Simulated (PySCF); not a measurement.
## Electronic structure of C4H8BrFSi in real space

| atom | x (Å) | y (Å) | z (Å) |
| --- | --- | --- | --- |
| C | -1.6711 | 1.2843 | -0.1929 |
| C | -0.9059 | 0.2525 | 0.1393 |
| C | -1.4535 | -1.1413 | 0.2229 |
| Si | 0.9285 | 0.4250 | 0.5212 |
| C | 2.1134 | -0.3970 | -0.6964 |
| F | 1.1972 | -0.2226 | 1.9770 |
| Br | 1.4693 | 2.5577 | 0.7777 |
| H | -2.7214 | 1.1635 | -0.4079 |
| H | -1.2912 | 2.2905 | -0.2598 |
| H | -2.5289 | -1.1479 | 0.0605 |
| H | -0.9835 | -1.7781 | -0.5267 |
| H | -1.2422 | -1.5719 | 1.2009 |
| H | 3.1462 | -0.1568 | -0.4559 |
| H | 2.0106 | -1.4779 | -0.6659 |
| H | 1.9281 | -0.0720 | -1.7162 |

Geometry: GFN2-xTB.

Method: CAM-B3LYP/def2-SVPD, SCF density, gas phase (PySCF 2.14.0).

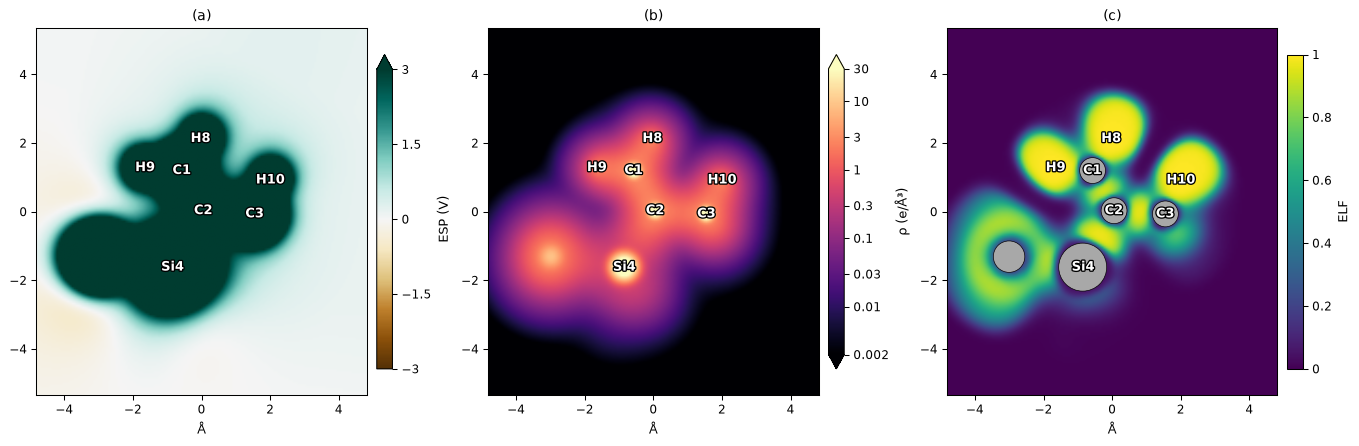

Figure 1. (a) molecular electrostatic potential; (b) electron density; (c) ELF on the plane of atoms C1, C2 and Si4. Grey discs cover the atomic cores in the ELF map.

**Describe what can be read from this map.**

The plane passes through C, Si and H nuclei.
C–C (1.33 Å): ρ is about 2.3 e/Å³ halfway; the ELF peaks at about 0.90 between the atoms; a multiple bond.
C–Si (1.88 Å): the density is about 1 e/Å³ at the midpoint; the ELF peaks at about 1 between the atoms (a shared electron pair).
C–H (1.08 Å): ρ is about 2 e/Å³ halfway; the ELF climbs to about 1 towards the hydrogen, as it does in any bond to H: a covalent bond by its length.
C–C (1.50 Å): ρ at the midpoint is about 1.7 e/Å³; the ELF peaks at about 0.95 between the atoms, as expected for a shared electron pair.
The ELF also peaks beside Br7, away from the bonds: lone-pair regions.
In this plane, outside the dense part of the molecule, the potential is most negative (−0.5 V) near Br7, which lies off the plane.

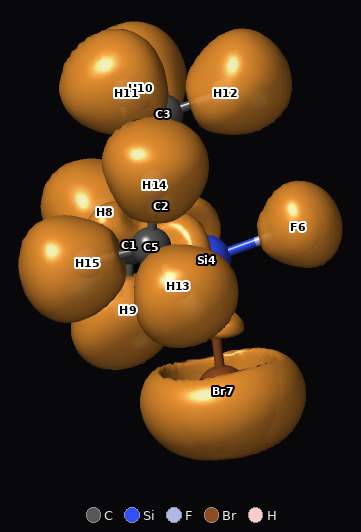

Figure 2. Isosurface of the ELF at 0.8 (orange), seen at an oblique angle. Core shells and regions of very low density are left out.

**Where are the electrons localised?**

The ELF exceeds this value in one region between bonded Br–Si atoms (shared pairs), two regions between bonded C–C atoms (shared pairs), two regions between bonded C–Si atoms (shared pairs), eight regions around hydrogen nuclei, one ring or bowl of non-bonding electrons around Br and one region wrapped around F (its lone pairs, merged into a ring or cap).


 Si–F (1.62 Å): the ELF peaks at about 0.85 in the valence shell of F, 0.6 Å from its nucleus, and is about 0.50 at the midpoint.

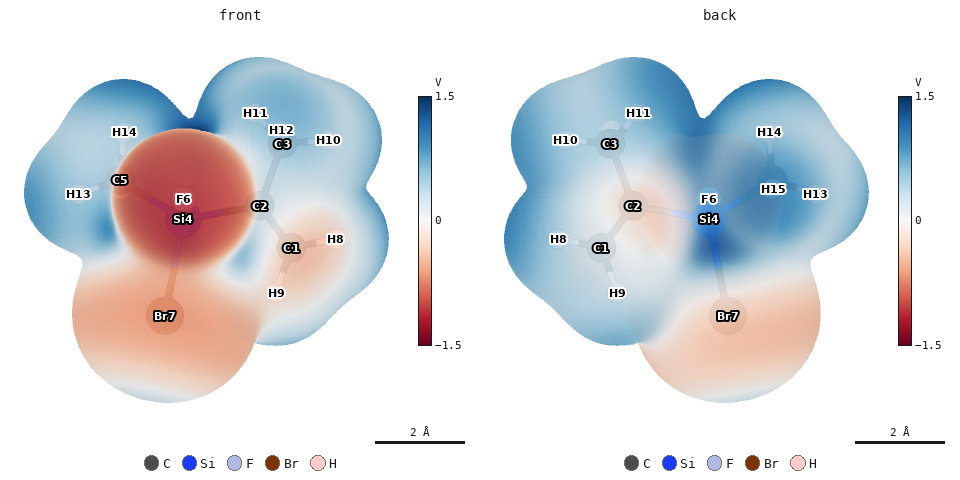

Figure 3. The molecular electrostatic potential painted on the density surface at 0.002 e/bohr³, seen from the front and from behind; the colour scale runs from red (negative) to blue (positive).

**Describe the electrostatic potential map.**

The most negative region (about −1.1 V) lies over F6, the most positive (about +1.3 V) over Si4. Br7 shows a σ-hole: about +0.3 V at the tip opposite its bond, against about −0.4 V on its flanks.

Cost: the TDDFT CAM-B3LYP/def2-SVPD run behind this (15 atoms in its input) needed 2.1 min on one thread of Arm Neoverse N1, with a peak memory of 1 GiB. The host was shared with other jobs, which can slow a run.
